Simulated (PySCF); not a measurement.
## Single-point calculation of SiI

SiI, multiplicity 2, computed with UHF/def2-svp, TDHF (PySCF 2.14.0).

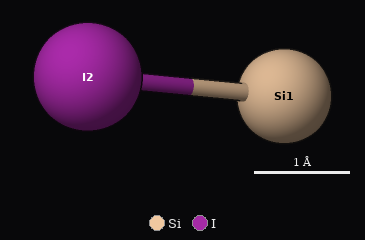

The structure as given in the input (ball-and-stick view, seen at a tilt; atoms are numbered from 1 in the order of the input). Bond lengths as drawn: I–Si 2.42 Å.

Key numbers

- outcome: converged
- SCF energy: −585.471968 hartree
- ⟨S²⟩: 0.766
- dipole moment: 1.09 D
- hardware: 1 CPU thread, shared host
- wall time: 12 s

The input
```python
from pyscf import gto, scf, tdscf

mol = gto.M(
    atom='Si 0 0 0; I 0 0 2.425',
    basis='def2-svp',
    ecp={'I': 'def2-svp'},
    charge=0,
    spin=1,
    verbose=4,
)
mf = scf.UHF(mol)
mf.conv_tol = 1e-07
mf.kernel()
td = tdscf.TDHF(mf)
td.nstates = 3
td.kernel()
td.analyze(verbose=3)
mf.dip_moment()
print('orbital energies (hartree):', [e[max(0, n-3):n+3].round(4) for e, n in zip(mf.mo_energy, mol.nelec)])
```

Launch command:
```bash
python input.py
```

The program's output
```
PySCF version 2.14.0

[INPUT] verbose = 4
[INPUT] num. atoms = 2
[INPUT] num. electrons = 39
[INPUT] charge = 0
[INPUT] spin (= nelec alpha-beta = 2S) = 1
[INPUT] symmetry False subgroup None
[INPUT] Mole.unit = angstrom
[INPUT] Symbol           X                Y                Z      unit          X                Y                Z       unit  Magmom
[INPUT]  1 Si     0.000000000000   0.000000000000   0.000000000000 AA    0.000000000000   0.000000000000   0.000000000000 Bohr   0.0
[INPUT]  2 I      0.000000000000   0.000000000000   2.425000000000 AA    0.000000000000   0.000000000000   4.582585852070 Bohr   0.0

nuclear repulsion = 76.376092297732
number of shells = 18
number of NR pGTOs = 97
number of NR cGTOs = 44
basis = def2-svp
ecp = {'I': 'def2-svp'}

******** <class 'pyscf.scf.uhf.UHF'> ********
method = UHF
initial guess = minao
damping factor = 0
level_shift factor = 0
DIIS = <class 'pyscf.scf.diis.CDIIS'>
diis_start_cycle = 1
diis_space = 8
diis_damp = 0
SCF conv_tol = 1e-07
SCF conv_tol_grad = None
SCF max_cycles = 50
direct_scf = True
direct_scf_tol = 1e-13
number electrons alpha = 20  beta = 19
Set gradient conv threshold to 0.000316228
init E= -553.435661621434

WARN: alpha nocc = 20  HOMO -0.440218703569045 >= LUMO -0.440218703569039

  beta  nocc = 19  HOMO = -0.810182354634243  LUMO = -0.440218703569045

WARN: HOMO -0.440218703569045 >= LUMO -0.440218703569045

cycle= 1 E= -584.112948685851  delta_E= -30.7  |g|= 1.66  |ddm|= 5.39
  alpha nocc = 20  HOMO = 0.00262023186977059  LUMO = 0.0326002898268994
  beta  nocc = 19  HOMO = -0.097704952291942  LUMO = 0.0173265730878182
  HOMO = 0.00262023186977  LUMO = 0.0173265730878  gap/eV = 0.40018
cycle= 2 E= -583.434632758452  delta_E= 0.678  |g|=  1.5  |ddm|= 4.22
  alpha nocc = 20  HOMO = -0.121764419877259  LUMO = 0.0623825924483202
  beta  nocc = 19  HOMO = -0.25641686607328  LUMO = 0.0358396142325538
  HOMO = -0.121764419877  LUMO = 0.0358396142326  gap/eV = 4.28862
cycle= 3 E= -585.317658737622  delta_E= -1.88  |g|= 0.385  |ddm|= 2.61
  alpha nocc = 20  HOMO = -0.281774508908441  LUMO = 8.96531490674479e-05
  beta  nocc = 19  HOMO = -0.34626171998976  LUMO = -0.0349712455514309
  HOMO = -0.281774508908  LUMO = -0.0349712455514  gap/eV = 6.71586
cycle= 4 E= -585.46292713592  delta_E= -0.145  |g|= 0.0717  |ddm|= 0.802
  alpha nocc = 20  HOMO = -0.281499898437843  LUMO = 0.0500887711982237
  beta  nocc = 19  HOMO = -0.37147417087899  LUMO = 0.0099206194314231
  HOMO = -0.281499898438  LUMO = 0.00992061943142  gap/eV = 7.92996
cycle= 5 E= -585.470603635179  delta_E= -0.00768  |g|= 0.0252  |ddm|= 0.201
  alpha nocc = 20  HOMO = -0.286754364162398  LUMO = 0.0534706323167477
  beta  nocc = 19  HOMO = -0.375303425820557  LUMO = 0.0105544372323885
  HOMO = -0.286754364162  LUMO = 0.0105544372324  gap/eV = 8.09018
cycle= 6 E= -585.471714153293  delta_E= -0.00111  |g|= 0.00852  |ddm|= 0.0669
  alpha nocc = 20  HOMO = -0.286334980630713  LUMO = 0.0558888369199493
  beta  nocc = 19  HOMO = -0.373920083861636  LUMO = 0.0115572900803787
  HOMO = -0.286334980631  LUMO = 0.0115572900804  gap/eV = 8.10606
cycle= 7 E= -585.471929689823  delta_E= -0.000216  |g|= 0.0032  |ddm|= 0.0323
  alpha nocc = 20  HOMO = -0.287142038078542  LUMO = 0.0559409679144653
  beta  nocc = 19  HOMO = -0.374623468526044  LUMO = 0.0112488997051171
  HOMO = -0.287142038079  LUMO = 0.0112488997051  gap/eV = 8.11963
cycle= 8 E= -585.471963347904  delta_E= -3.37e-05  |g|= 0.00106  |ddm|= 0.0148
  alpha nocc = 20  HOMO = -0.287083255935713  LUMO = 0.056258135135129
  beta  nocc = 19  HOMO = -0.37463812869897  LUMO = 0.0115337272868196
  HOMO = -0.287083255936  LUMO = 0.0115337272868  gap/eV = 8.12578
cycle= 9 E= -585.471967217383  delta_E= -3.87e-06  |g|= 0.000422  |ddm|= 0.00593
  alpha nocc = 20  HOMO = -0.287103232377  LUMO = 0.0562568037928295
  beta  nocc = 19  HOMO = -0.374782605616859  LUMO = 0.0115894438159346
  HOMO = -0.287103232377  LUMO = 0.0115894438159  gap/eV = 8.12784
cycle= 10 E= -585.471967946805  delta_E= -7.29e-07  |g|= 0.000222  |ddm|= 0.00255
  alpha nocc = 20  HOMO = -0.287094267930648  LUMO = 0.056267602319793
  beta  nocc = 19  HOMO = -0.374846133533415  LUMO = 0.0116312420620444
  HOMO = -0.287094267931  LUMO = 0.011631242062  gap/eV = 8.12874
cycle= 11 E= -585.471968205972  delta_E= -2.59e-07  |g|= 7.07e-05  |ddm|= 0.002
  alpha nocc = 20  HOMO = -0.287106584353928  LUMO = 0.056272503229295
  beta  nocc = 19  HOMO = -0.374854067565975  LUMO = 0.0116343734120182
  HOMO = -0.287106584354  LUMO = 0.011634373412  gap/eV = 8.12916
cycle= 12 E= -585.471968229319  delta_E= -2.33e-08  |g|= 2.16e-05  |ddm|= 0.000612
  alpha nocc = 20  HOMO = -0.287107011199851  LUMO = 0.0562731468565501
  beta  nocc = 19  HOMO = -0.374850482263416  LUMO = 0.0116341617187943
  HOMO = -0.2871070112  LUMO = 0.0116341617188  gap/eV = 8.12916
```

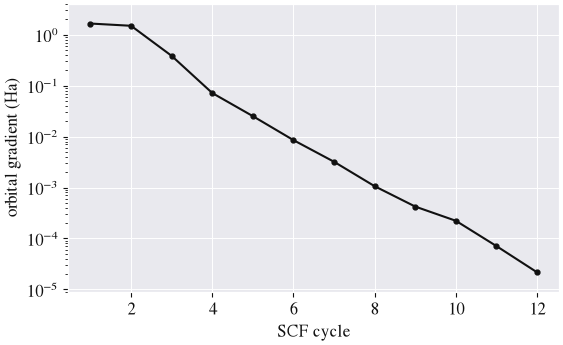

Convergence of the self-consistent field: orbital gradient against the SCF cycle. The residual falls at every step.

```
Extra cycle  E= -585.471968230268  delta_E= -9.49e-10  |g|= 1.37e-05  |ddm|= 5.03e-05
converged SCF energy = -585.471968230268  <S^2> = 0.76607439  2S+1 = 2.0160103

******** <class 'pyscf.tdscf.uhf.TDHF'> for <class 'pyscf.scf.uhf.UHF'> ********
nstates = 3
deg_eia_thresh = 1.000e-03
wfnsym = None
conv_tol = 1e-05
eigh lindep = 1e-12
eigh level_shift = 0
eigh max_cycle = 100

Excitation energies (eV)
[1.79507437 3.58969589 4.2405763 ]

** Excitation energies and oscillator strengths **
Excited State   1:      1.79507 eV    690.69 nm  f=0.0007
Excited State   2:      3.58970 eV    345.39 nm  f=0.0002
Excited State   3:      4.24058 eV    292.38 nm  f=0.0321
Dipole moment(X, Y, Z, Debye): -0.00000, -0.00000, -1.08922
orbital energies (hartree): [array([-0.3939, -0.3898, -0.2871, -0.0043,  0.1049,  0.2582]), array([-0.3902, -0.3819, -0.3749,  0.0116,  0.0563,  0.1195])]
```

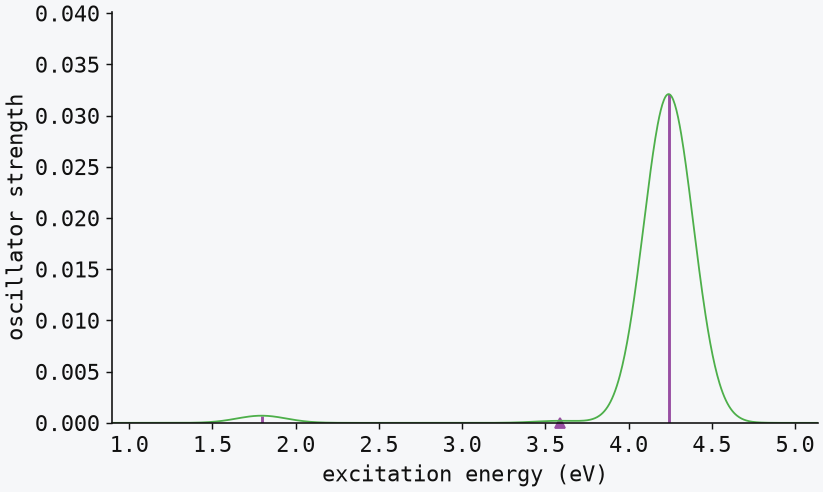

Computed excitations as sticks (degenerate states added up, dark ones marked on the axis), with a Gaussian envelope of 0.35 eV full width at half maximum, scaled to the tallest. Of the 3 states the lowest lies at 1.80 eV (f = 0.001); the strongest line is at 4.24 eV, or 292 nm (f = 0.032).
